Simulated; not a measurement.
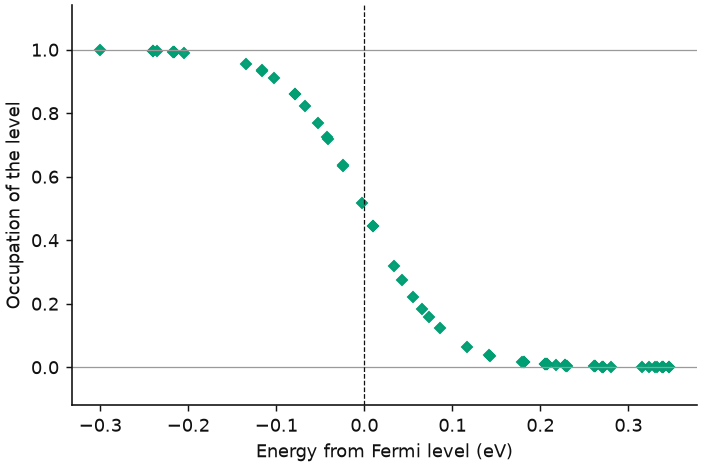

Occupations of the one-electron levels of the k mesh against their energy, from a run on CeN, space group Fm-3m, 4 atoms in the cell, with the program.

Question: Which smearing scheme was used (Fermi-Dirac, Gaussian, Methfessel-Paxton or cold), and about what width?

Answer: Fermi-Dirac smearing with a width of 0.044 eV. The occupations stay between 0 and 1 and have long exponential tails; the slope at the Fermi level is 1/(4 × width).

Timing: the run behind this (4 atoms in its input) took 24 s of wall time on one thread of AMD EPYC 7R43 (Zen 3). The host was shared, and the program was a development build.
